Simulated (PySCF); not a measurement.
## GW calculation of CH₅Al

- system: CH₅Al
- method: G0W0 (BP86)/def2-SVP, RKS (PySCF 2.14.0)

The geometry comes from this level: PBE0-D4/def2-TZVP.

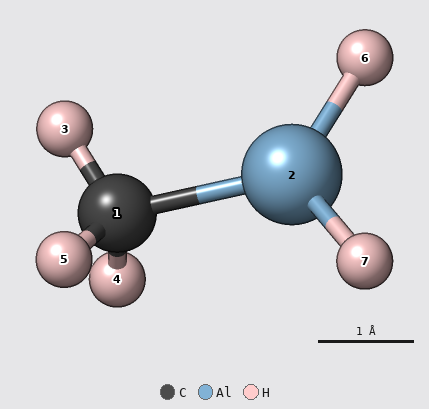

Fig. 1: The structure as given in the input (ball-and-stick view, seen at an oblique angle; atoms are numbered from 1 in the order of the input). Sticks mark near contacts.

### Input file (calc.py)
```python
from pyscf import gto, dft, gw

mol = gto.M(
    atom=[
    ('C', (-0.448500, -0.695600, -0.355500)),
    ('Al', (0.562900, 0.778300, 0.424700)),
    ('H', (-1.063100, -1.219600, 0.380800)),
    ('H', (-1.134400, -0.306400, -1.118200)),
    ('H', (0.193400, -1.425500, -0.855600)),
    ('H', (0.016000, 1.549300, 1.703400)),
    ('H', (1.934800, 1.251600, -0.225400)),
],
    max_memory=1860,
    verbose=3,
    charge=0,
    basis='def2-svp',
)

mf = dft.RKS(mol)
mf.xc = 'bp86'
mf.grids.level = 8
mf.conv_tol = 1e-10
mf.kernel()
if not mf.converged:
    mf = mf.newton().run(mf.mo_coeff, mf.mo_occ)

energy = mf.e_tot
print(f'total energy: {energy:.8f} hartree')

nocc = mol.nelec[0]
orbs = list(range(max(0, nocc - 2), min(mol.nao, nocc + 2)))
mygw = gw.GW(mf, freq_int='ac')
mygw.orbs = orbs
mygw.kernel()
print('orbital   mean field (eV)   quasiparticle (eV)')
for p in orbs:
    print('%4d %12.4f %12.4f' % (p + 1, mf.mo_energy[p] * 27.211386, mygw.mo_energy[p] * 27.211386))
```

Run on 1 thread of Intel Xeon @ 2.50GHz (Skylake/Cascade Lake), 189 GiB of memory available, shared host.

Launched with:
```bash
OMP_NUM_THREADS=1 python calc.py
```

### Log
```
converged SCF energy = -283.432775533835
total energy: -283.43277553 hartree

WARN: GW QP energies may not be sorted from min to max

orbital   mean field (eV)   quasiparticle (eV)
  11      -7.0267     -10.2140
  12      -6.8790      -9.8030
  13      -2.0853       0.7699
  14       0.2771       2.8693
```

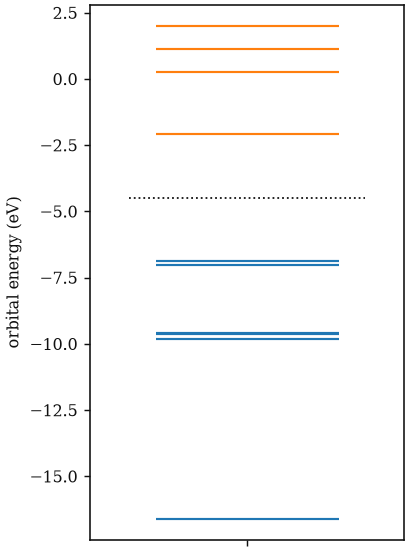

Fig. 2: Orbital energies near the frontier; the dotted line parts filled from empty levels, and levels within 0.02 eV of each other stand side by side. Highest filled −6.88 eV, lowest empty −2.09 eV, 4.79 eV apart.

### Summary

| quantity | value |
| --- | --- |
| outcome | converged |
| total energy | −283.432776 hartree |
| basis functions | 57 |
| HOMO | −6.88 eV |
| LUMO | −2.09 eV |
| dipole moment | 0.85 D |
| wall time | 41 s |
| peak memory | 0.34 GiB |
